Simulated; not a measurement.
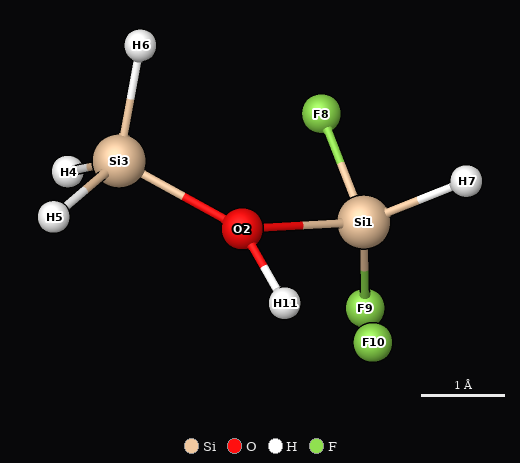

**Figure 1.** The starting structure (ball-and-stick view, seen at a tilt; atoms are numbered from 1 in the order of the input).

Molecular dynamics, with input and output: Si2H5OF3 (part 1 of 3)

- system: Si2H5OF3
- method: RHF/def2-SVP

It belongs to a series of runs on one base structure; here: dynamics from the highest image of the converged band. Figures and captions count atoms from 1; the log counts them from 0 in places.

The input:
```yaml
crystal:
  periodic: [false, false, false]
  atoms:
    - { symbol: Si, position_ang: [0.067629, -0.180802, 0.077487] }
    - { symbol: O, position_ang: [-0.194039, -0.666462, 1.742541] }
    - { symbol: Si, position_ang: [-1.357854, -0.344319, 2.948015] }
    - { symbol: H, position_ang: [-2.679493, -0.724724, 2.432486] }
    - { symbol: H, position_ang: [-0.964125, -1.182831, 4.09244] }
    - { symbol: H, position_ang: [-1.284939, 1.084621, 3.281932] }
    - { symbol: H, position_ang: [1.149143, 0.702442, -0.307902] }
    - { symbol: F, position_ang: [-1.174614, 0.869433, 0.116058] }
    - { symbol: F, position_ang: [-0.520927, -1.226869, -0.970152] }
    - { symbol: F, position_ang: [1.381983, -1.473631, 0.579335] }
    - { symbol: H, position_ang: [0.702233, -1.34176, 1.543959] }
basis:
  gaussian: { orbitals: def2-SVP }
hamiltonian:
  xc: hf
md:
  timestep: 0.5
  n_steps: 200
  ensemble: nve
  temperature: 300.0
  initial_velocities: maxwell_boltzmann
  seed: 4438
```

Hardware: 2 threads of Arm Neoverse V2, 24 GiB of memory available, shared host.

Launched with:
```bash
dft run input.yaml --threads 2 --pin off --max-ram 3072MiB --backend cpu --events-out ev --progress --plain --runs-dir out
```

Output:
```
Engine: dft, aarch64-unknown-linux-gnu
Functional definition: HF
  exchange = exact_x
  correlation = 0
1167 factors; integrals over basis functions are off by at most 4.6e-4 eV
mean field evaluation 1: about -25946.3017 eV, gradient 4.4e1 eV
mean field evaluation 2: about -25946.3261 eV, gradient 4.4e1 eV
mean field evaluation 4: about -25950.0580 eV, gradient 2.6e0 eV
mean field evaluation 8: about -25950.0882 eV, gradient 6.9e-5 eV
mean field -25950.08820722 eV, -953.6481520138 hartree, gradient 2.7e-5 eV, S^2 0.000000; 0 other end points of the search recorded, 0 dependent functions left out
the calculation of the forces begins
reference -25950.08820722 eV, -953.6481520138 hartree; 34, 34 occupied and 83, 83 virtual orbitals, 1167 factors
md step     0: t =     0.00 fs  T =   300.0 K  F+E_penalty+E_count = -25950.08820722 eV  E_kin = 0.349002 eV  conserved = -25949.73920522 eV  (33 SCF iters)
these checks for a lower state are left out or cut short: starts, cluster_reference, orbital_swaps, neighbouring_geometries, increment
1167 factors; integrals over basis functions are off by at most 4.7e-4 eV
mean field evaluation 16: about -25950.0826 eV, gradient 3.5e-3 eV
mean field -25950.08258479 eV, -953.6479453931 hartree, gradient 3.7e-5 eV, S^2 0.000000; 0 other end points of the search recorded, 0 dependent functions left out
the calculation of the forces begins
reference -25950.08258479 eV, -953.6479453931 hartree; 34, 34 occupied and 83, 83 virtual orbitals, 1167 factors
md step     1: t =     0.50 fs  T =   295.2 K  F+E_penalty+E_count = -25950.08258479 eV  E_kin = 0.343452 eV  conserved = -25949.73913326 eV  (33 SCF iters)
[... from here on the SCF iterations and repeated set-up lines of each step are left out, up to the last step ...]
md step     2: t =     1.00 fs  T =   281.8 K  F+E_penalty+E_count = -25950.06676521 eV  E_kin = 0.327815 eV  conserved = -25949.73894990 eV  (32 SCF iters)
md step     3: t =     1.50 fs  T =   262.1 K  F+E_penalty+E_count = -25950.04361100 eV  E_kin = 0.304925 eV  conserved = -25949.73868617 eV  (33 SCF iters)
md step     4: t =     2.00 fs  T =   239.7 K  F+E_penalty+E_count = -25950.01724556 eV  E_kin = 0.278853 eV  conserved = -25949.73839227 eV  (33 SCF iters)
md step     5: t =     2.50 fs  T =   218.5 K  F+E_penalty+E_count = -25949.99226597 eV  E_kin = 0.254139 eV  conserved = -25949.73812679 eV  (33 SCF iters)
md step     6: t =     3.00 fs  T =   201.9 K  F+E_penalty+E_count = -25949.97283496 eV  E_kin = 0.234896 eV  conserved = -25949.73793946 eV  (23 SCF iters)
md step     7: t =     3.50 fs  T =   192.6 K  F+E_penalty+E_count = -25949.96189218 eV  E_kin = 0.224032 eV  conserved = -25949.73785972 eV  (24 SCF iters)
md step     8: t =     4.00 fs  T =   191.5 K  F+E_penalty+E_count = -25949.96069834 eV  E_kin = 0.222810 eV  conserved = -25949.73788834 eV  (23 SCF iters)
md step     9: t =     4.50 fs  T =   198.4 K  F+E_penalty+E_count = -25949.96882998 eV  E_kin = 0.230830 eV  conserved = -25949.73799954 eV  (23 SCF iters)
md step    10: t =     5.00 fs  T =   211.8 K  F+E_penalty+E_count = -25949.98457472 eV  E_kin = 0.246419 eV  conserved = -25949.73815595 eV  (23 SCF iters)
md step    11: t =     5.50 fs  T =   229.7 K  F+E_penalty+E_count = -25950.00551974 eV  E_kin = 0.267193 eV  conserved = -25949.73832713 eV  (23 SCF iters)
md step    12: t =     6.00 fs  T =   249.8 K  F+E_penalty+E_count = -25950.02905993 eV  E_kin = 0.290554 eV  conserved = -25949.73850632 eV  (23 SCF iters)
md step    13: t =     6.50 fs  T =   269.8 K  F+E_penalty+E_count = -25950.05257686 eV  E_kin = 0.313857 eV  conserved = -25949.73871988 eV  (23 SCF iters)
md step    14: t =     7.00 fs  T =   287.2 K  F+E_penalty+E_count = -25950.07315423 eV  E_kin = 0.334133 eV  conserved = -25949.73902153 eV  (23 SCF iters)
md step    15: t =     7.50 fs  T =   298.7 K  F+E_penalty+E_count = -25950.08693547 eV  E_kin = 0.347478 eV  conserved = -25949.73945736 eV  (23 SCF iters)
md step    16: t =     8.00 fs  T =   299.8 K  F+E_penalty+E_count = -25950.08869263 eV  E_kin = 0.348717 eV  conserved = -25949.73997581 eV  (23 SCF iters)
md step    17: t =     8.50 fs  T =   285.9 K  F+E_penalty+E_count = -25950.07292326 eV  E_kin = 0.332625 eV  conserved = -25949.74029851 eV  (23 SCF iters)
md step    18: t =     9.00 fs  T =   256.4 K  F+E_penalty+E_count = -25950.03816189 eV  E_kin = 0.298254 eV  conserved = -25949.73990823 eV  (24 SCF iters)
md step    19: t =     9.50 fs  T =   219.7 K  F+E_penalty+E_count = -25949.99410801 eV  E_kin = 0.255633 eV  conserved = -25949.73847545 eV  (23 SCF iters)
md step    20: t =    10.00 fs  T =   196.2 K  F+E_penalty+E_count = -25949.96492831 eV  E_kin = 0.228255 eV  conserved = -25949.73667345 eV  (22 SCF iters)
md step    21: t =    10.50 fs  T =   208.0 K  F+E_penalty+E_count = -25949.97811196 eV  E_kin = 0.241992 eV  conserved = -25949.73611972 eV  (23 SCF iters)
md step    22: t =    11.00 fs  T =   261.2 K  F+E_penalty+E_count = -25950.04150045 eV  E_kin = 0.303899 eV  conserved = -25949.73760177 eV  (22 SCF iters)
md step    23: t =    11.50 fs  T =   337.7 K  F+E_penalty+E_count = -25950.13280466 eV  E_kin = 0.392856 eV  conserved = -25949.73994856 eV  (22 SCF iters)
md step    24: t =    12.00 fs  T =   408.0 K  F+E_penalty+E_count = -25950.21610258 eV  E_kin = 0.474604 eV  conserved = -25949.74149845 eV  (23 SCF iters)
md step    25: t =    12.50 fs  T =   450.7 K  F+E_penalty+E_count = -25950.26603002 eV  E_kin = 0.524318 eV  conserved = -25949.74171172 eV  (23 SCF iters)
md step    26: t =    13.00 fs  T =   460.8 K  F+E_penalty+E_count = -25950.27708482 eV  E_kin = 0.536076 eV  conserved = -25949.74100847 eV  (32 SCF iters)
md step    27: t =    13.50 fs  T =   445.8 K  F+E_penalty+E_count = -25950.25857219 eV  E_kin = 0.518616 eV  conserved = -25949.73995649 eV  (23 SCF iters)
md step    28: t =    14.00 fs  T =   418.9 K  F+E_penalty+E_count = -25950.22621822 eV  E_kin = 0.487312 eV  conserved = -25949.73890640 eV  (23 SCF iters)
md step    29: t =    14.50 fs  T =   394.0 K  F+E_penalty+E_count = -25950.19641194 eV  E_kin = 0.458391 eV  conserved = -25949.73802060 eV  (22 SCF iters)
md step    30: t =    15.00 fs  T =   383.2 K  F+E_penalty+E_count = -25950.18321028 eV  E_kin = 0.445810 eV  conserved = -25949.73739985 eV  (23 SCF iters)
md step    31: t =    15.50 fs  T =   394.8 K  F+E_penalty+E_count = -25950.19643701 eV  E_kin = 0.459265 eV  conserved = -25949.73717158 eV  (22 SCF iters)
md step    32: t =    16.00 fs  T =   431.6 K  F+E_penalty+E_count = -25950.23957661 eV  E_kin = 0.502054 eV  conserved = -25949.73752300 eV  (22 SCF iters)
md step    33: t =    16.50 fs  T =   488.6 K  F+E_penalty+E_count = -25950.30702499 eV  E_kin = 0.568368 eV  conserved = -25949.73865693 eV  (23 SCF iters)
md step    34: t =    17.00 fs  T =   550.9 K  F+E_penalty+E_count = -25950.38152620 eV  E_kin = 0.640926 eV  conserved = -25949.74060047 eV  (23 SCF iters)
md step    35: t =    17.50 fs  T =   595.0 K  F+E_penalty+E_count = -25950.43495859 eV  E_kin = 0.692194 eV  conserved = -25949.74276437 eV  (22 SCF iters)
md step    36: t =    18.00 fs  T =   597.7 K  F+E_penalty+E_count = -25950.43887115 eV  E_kin = 0.695372 eV  conserved = -25949.74349882 eV  (22 SCF iters)
md step    37: t =    18.50 fs  T =   557.4 K  F+E_penalty+E_count = -25950.38941519 eV  E_kin = 0.648477 eV  conserved = -25949.74093812 eV  (22 SCF iters)
md step    38: t =    19.00 fs  T =   511.0 K  F+E_penalty+E_count = -25950.33081958 eV  E_kin = 0.594522 eV  conserved = -25949.73629760 eV  (22 SCF iters)
md step    39: t =    19.50 fs  T =   513.6 K  F+E_penalty+E_count = -25950.33233896 eV  E_kin = 0.597467 eV  conserved = -25949.73487192 eV  (22 SCF iters)
md step    40: t =    20.00 fs  T =   580.5 K  F+E_penalty+E_count = -25950.41407946 eV  E_kin = 0.675301 eV  conserved = -25949.73877886 eV  (22 SCF iters)
md step    41: t =    20.50 fs  T =   666.9 K  F+E_penalty+E_count = -25950.51914828 eV  E_kin = 0.775872 eV  conserved = -25949.74327622 eV  (21 SCF iters)
md step    42: t =    21.00 fs  T =   716.5 K  F+E_penalty+E_count = -25950.57785211 eV  E_kin = 0.833490 eV  conserved = -25949.74436167 eV  (23 SCF iters)
md step    43: t =    21.50 fs  T =   709.1 K  F+E_penalty+E_count = -25950.56750076 eV  E_kin = 0.824902 eV  conserved = -25949.74259902 eV  (22 SCF iters)
md step    44: t =    22.00 fs  T =   661.8 K  F+E_penalty+E_count = -25950.50988920 eV  E_kin = 0.769850 eV  conserved = -25949.74003945 eV  (23 SCF iters)
md step    45: t =    22.50 fs  T =   605.6 K  F+E_penalty+E_count = -25950.44242823 eV  E_kin = 0.704496 eV  conserved = -25949.73793247 eV  (33 SCF iters)
md step    46: t =    23.00 fs  T =   568.3 K  F+E_penalty+E_count = -25950.39776769 eV  E_kin = 0.661088 eV  conserved = -25949.73667997 eV  (34 SCF iters)
md step    47: t =    23.50 fs  T =   566.9 K  F+E_penalty+E_count = -25950.39588975 eV  E_kin = 0.659534 eV  conserved = -25949.73635556 eV  (34 SCF iters)
md step    48: t =    24.00 fs  T =   606.0 K  F+E_penalty+E_count = -25950.44197454 eV  E_kin = 0.704954 eV  conserved = -25949.73702062 eV  (33 SCF iters)
md step    49: t =    24.50 fs  T =   676.1 K  F+E_penalty+E_count = -25950.52531289 eV  E_kin = 0.786550 eV  conserved = -25949.73876332 eV  (33 SCF iters)
md step    50: t =    25.00 fs  T =   754.1 K  F+E_penalty+E_count = -25950.61869450 eV  E_kin = 0.877245 eV  conserved = -25949.74144965 eV  (33 SCF iters)
md step    51: t =    25.50 fs  T =   806.4 K  F+E_penalty+E_count = -25950.68224128 eV  E_kin = 0.938118 eV  conserved = -25949.74412354 eV  (32 SCF iters)
md step    52: t =    26.00 fs  T =   804.3 K  F+E_penalty+E_count = -25950.68022028 eV  E_kin = 0.935708 eV  conserved = -25949.74451184 eV  (34 SCF iters)
md step    53: t =    26.50 fs  T =   751.6 K  F+E_penalty+E_count = -25950.61501141 eV  E_kin = 0.874403 eV  conserved = -25949.74060825 eV  (32 SCF iters)
md step    54: t =    27.00 fs  T =   700.9 K  F+E_penalty+E_count = -25950.55056927 eV  E_kin = 0.815362 eV  conserved = -25949.73520677 eV  (33 SCF iters)
md step    55: t =    27.50 fs  T =   714.3 K  F+E_penalty+E_count = -25950.56612971 eV  E_kin = 0.831020 eV  conserved = -25949.73510961 eV  (33 SCF iters)
md step    56: t =    28.00 fs  T =   793.0 K  F+E_penalty+E_count = -25950.66300031 eV  E_kin = 0.922482 eV  conserved = -25949.74051802 eV  (34 SCF iters)
md step    57: t =    28.50 fs  T =   874.5 K  F+E_penalty+E_count = -25950.76198936 eV  E_kin = 1.017340 eV  conserved = -25949.74464918 eV  (32 SCF iters)
md step    58: t =    29.00 fs  T =   904.1 K  F+E_penalty+E_count = -25950.79614885 eV  E_kin = 1.051723 eV  conserved = -25949.74442573 eV  (32 SCF iters)
md step    59: t =    29.50 fs  T =   876.0 K  F+E_penalty+E_count = -25950.76084035 eV  E_kin = 1.019084 eV  conserved = -25949.74175633 eV  (32 SCF iters)
md step    60: t =    30.00 fs  T =   819.1 K  F+E_penalty+E_count = -25950.69189559 eV  E_kin = 0.952917 eV  conserved = -25949.73897839 eV  (33 SCF iters)
md step    61: t =    30.50 fs  T =   768.2 K  F+E_penalty+E_count = -25950.63080431 eV  E_kin = 0.893677 eV  conserved = -25949.73712681 eV  (34 SCF iters)
md step    62: t =    31.00 fs  T =   748.0 K  F+E_penalty+E_count = -25950.60662184 eV  E_kin = 0.870223 eV  conserved = -25949.73639867 eV  (32 SCF iters)
md step    63: t =    31.50 fs  T =   768.7 K  F+E_penalty+E_count = -25950.63107689 eV  E_kin = 0.894306 eV  conserved = -25949.73677119 eV  (32 SCF iters)
md step    64: t =    32.00 fs  T =   825.1 K  F+E_penalty+E_count = -25950.69817608 eV  E_kin = 0.959921 eV  conserved = -25949.73825551 eV  (33 SCF iters)
md step    65: t =    32.50 fs  T =   897.0 K  F+E_penalty+E_count = -25950.78435413 eV  E_kin = 1.043556 eV  conserved = -25949.74079849 eV  (33 SCF iters)
md step    66: t =    33.00 fs  T =   951.6 K  F+E_penalty+E_count = -25950.85077393 eV  E_kin = 1.106987 eV  conserved = -25949.74378674 eV  (33 SCF iters)
md step    67: t =    33.50 fs  T =   954.0 K  F+E_penalty+E_count = -25950.85518288 eV  E_kin = 1.109865 eV  conserved = -25949.74531814 eV  (33 SCF iters)
md step    68: t =    34.00 fs  T =   893.4 K  F+E_penalty+E_count = -25950.78208655 eV  E_kin = 1.039363 eV  conserved = -25949.74272358 eV  (32 SCF iters)
md step    69: t =    34.50 fs  T =   809.4 K  F+E_penalty+E_count = -25950.67822890 eV  E_kin = 0.941558 eV  conserved = -25949.73667089 eV  (32 SCF iters)
md step    70: t =    35.00 fs  T =   774.3 K  F+E_penalty+E_count = -25950.63469764 eV  E_kin = 0.900756 eV  conserved = -25949.73394169 eV  (33 SCF iters)
md step    71: t =    35.50 fs  T =   818.6 K  F+E_penalty+E_count = -25950.69056750 eV  E_kin = 0.952270 eV  conserved = -25949.73829745 eV  (33 SCF iters)
md step    72: t =    36.00 fs  T =   893.5 K  F+E_penalty+E_count = -25950.78319582 eV  E_kin = 1.039432 eV  conserved = -25949.74376388 eV  (32 SCF iters)
md step    73: t =    36.50 fs  T =   931.1 K  F+E_penalty+E_count = -25950.82805488 eV  E_kin = 1.083131 eV  conserved = -25949.74492368 eV  (34 SCF iters)
md step    74: t =    37.00 fs  T =   908.3 K  F+E_penalty+E_count = -25950.79925261 eV  E_kin = 1.056621 eV  conserved = -25949.74263157 eV  (33 SCF iters)
md step    75: t =    37.50 fs  T =   847.1 K  F+E_penalty+E_count = -25950.72511456 eV  E_kin = 0.985510 eV  conserved = -25949.73960470 eV  (32 SCF iters)
md step    76: t =    38.00 fs  T =   784.3 K  F+E_penalty+E_count = -25950.64978486 eV  E_kin = 0.912434 eV  conserved = -25949.73735054 eV  (32 SCF iters)
md step    77: t =    38.50 fs  T =   749.5 K  F+E_penalty+E_count = -25950.60820195 eV  E_kin = 0.871941 eV  conserved = -25949.73626086 eV  (33 SCF iters)
md step    78: t =    39.00 fs  T =   757.7 K  F+E_penalty+E_count = -25950.61781282 eV  E_kin = 0.881474 eV  conserved = -25949.73633925 eV  (33 SCF iters)
md step    79: t =    39.50 fs  T =   807.9 K  F+E_penalty+E_count = -25950.67739300 eV  E_kin = 0.939812 eV  conserved = -25949.73758079 eV  (33 SCF iters)
md step    80: t =    40.00 fs  T =   883.0 K  F+E_penalty+E_count = -25950.76715749 eV  E_kin = 1.027192 eV  conserved = -25949.73996510 eV  (33 SCF iters)
md step    81: t =    40.50 fs  T =   951.8 K  F+E_penalty+E_count = -25950.85030965 eV  E_kin = 1.107263 eV  conserved = -25949.74304709 eV  (33 SCF iters)
md step    82: t =    41.00 fs  T =   977.4 K  F+E_penalty+E_count = -25950.88227484 eV  E_kin = 1.137080 eV  conserved = -25949.74519475 eV  (32 SCF iters)
md step    83: t =    41.50 fs  T =   940.3 K  F+E_penalty+E_count = -25950.83753356 eV  E_kin = 1.093933 eV  conserved = -25949.74360053 eV  (32 SCF iters)
md step    84: t =    42.00 fs  T =   869.1 K  F+E_penalty+E_count = -25950.74880380 eV  E_kin = 1.011089 eV  conserved = -25949.73771459 eV  (32 SCF iters)
md step    85: t =    42.50 fs  T =   836.3 K  F+E_penalty+E_count = -25950.70645963 eV  E_kin = 0.972889 eV  conserved = -25949.73357107 eV  (33 SCF iters)
md step    86: t =    43.00 fs  T =   888.0 K  F+E_penalty+E_count = -25950.76996838 eV  E_kin = 1.033083 eV  conserved = -25949.73688572 eV  (33 SCF iters)
md step    87: t =    43.50 fs  T =   987.5 K  F+E_penalty+E_count = -25950.89184764 eV  E_kin = 1.148803 eV  conserved = -25949.74304415 eV  (32 SCF iters)
md step    88: t =    44.00 fs  T =  1060.2 K  F+E_penalty+E_count = -25950.97875333 eV  E_kin = 1.233420 eV  conserved = -25949.74533307 eV  (32 SCF iters)
md step    89: t =    44.50 fs  T =  1069.6 K  F+E_penalty+E_count = -25950.98791278 eV  E_kin = 1.244347 eV  conserved = -25949.74356593 eV  (33 SCF iters)
md step    90: t =    45.00 fs  T =  1029.8 K  F+E_penalty+E_count = -25950.93849229 eV  E_kin = 1.197950 eV  conserved = -25949.74054254 eV  (33 SCF iters)
md step    91: t =    45.50 fs  T =   976.1 K  F+E_penalty+E_count = -25950.87359635 eV  E_kin = 1.135510 eV  conserved = -25949.73808588 eV  (33 SCF iters)
md step    92: t =    46.00 fs  T =   940.5 K  F+E_penalty+E_count = -25950.83088145 eV  E_kin = 1.094138 eV  conserved = -25949.73674363 eV  (34 SCF iters)
md step    93: t =    46.50 fs  T =   941.3 K  F+E_penalty+E_count = -25950.83164271 eV  E_kin = 1.095080 eV  conserved = -25949.73656232 eV  (34 SCF iters)
md step    94: t =    47.00 fs  T =   980.9 K  F+E_penalty+E_count = -25950.87870771 eV  E_kin = 1.141152 eV  conserved = -25949.73755617 eV  (34 SCF iters)
md step    95: t =    47.50 fs  T =  1045.5 K  F+E_penalty+E_count = -25950.95607536 eV  E_kin = 1.216324 eV  conserved = -25949.73975090 eV  (34 SCF iters)
md step    96: t =    48.00 fs  T =  1106.1 K  F+E_penalty+E_count = -25951.02961469 eV  E_kin = 1.286805 eV  conserved = -25949.74280975 eV  (33 SCF iters)
md step    97: t =    48.50 fs  T =  1125.5 K  F+E_penalty+E_count = -25951.05460510 eV  E_kin = 1.309353 eV  conserved = -25949.74525193 eV  (33 SCF iters)
md step    98: t =    49.00 fs  T =  1080.0 K  F+E_penalty+E_count = -25951.00063335 eV  E_kin = 1.256409 eV  conserved = -25949.74422411 eV  (32 SCF iters)
md step    99: t =    49.50 fs  T =   991.8 K  F+E_penalty+E_count = -25950.89231273 eV  E_kin = 1.153751 eV  conserved = -25949.73856131 eV  (32 SCF iters)
md step   100: t =    50.00 fs  T =   931.8 K  F+E_penalty+E_count = -25950.81772235 eV  E_kin = 1.083969 eV  conserved = -25949.73375297 eV  (33 SCF iters)
md step   101: t =    50.50 fs  T =   953.9 K  F+E_penalty+E_count = -25950.84612039 eV  E_kin = 1.109735 eV  conserved = -25949.73638589 eV  (34 SCF iters)
md step   102: t =    51.00 fs  T =  1029.2 K  F+E_penalty+E_count = -25950.93998963 eV  E_kin = 1.197286 eV  conserved = -25949.74270326 eV  (33 SCF iters)
md step   103: t =    51.50 fs  T =  1082.4 K  F+E_penalty+E_count = -25951.00457076 eV  E_kin = 1.259164 eV  conserved = -25949.74540640 eV  (33 SCF iters)
md step   104: t =    52.00 fs  T =  1072.3 K  F+E_penalty+E_count = -25950.99119763 eV  E_kin = 1.247451 eV  conserved = -25949.74374640 eV  (33 SCF iters)
md step   105: t =    52.50 fs  T =  1011.2 K  F+E_penalty+E_count = -25950.91698837 eV  E_kin = 1.176399 eV  conserved = -25949.74058964 eV  (33 SCF iters)
md step   106: t =    53.00 fs  T =   935.9 K  F+E_penalty+E_count = -25950.82674997 eV  E_kin = 1.088792 eV  conserved = -25949.73795773 eV  (34 SCF iters)
```

Run time: the run behind this (11 atoms in its input) needed 4.2 min of wall time on 2 threads of Arm Neoverse V2. The machine was shared, and the program was a development build.
